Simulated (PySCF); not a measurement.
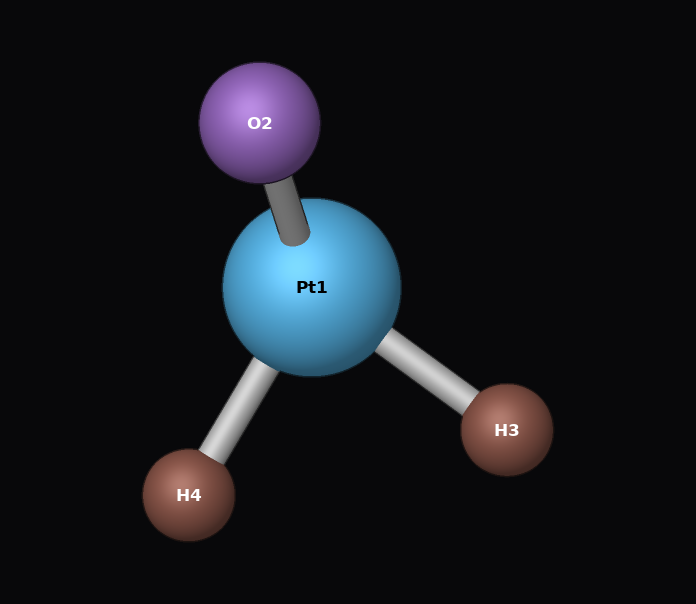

The questions are on atomic polar tensor charges. The species is neutral and a spin singlet. Computed geometry: PBE0/def2-TZVP with core potentials optimisation. Properties computed with RKS-based PBE0, Pt def2-TZVP with ECP60, O def2-TZVP, H def2-TZVP; scalar-relativistic core potentials; density fitting (PySCF 2.14.0).

List the atomic polar tensor charges.

| atom | value (e) |
| --- | --- |
| Pt1 | 0.56 |
| O2 | −0.52 |
| H3 | −0.02 |
| H4 | −0.02 |

The search tried a few shapes and spins; others may lie lower.

Timing: the PySCF run behind this (4 atoms in its input) needed 40 s of wall time on 4 threads (processor not recorded).
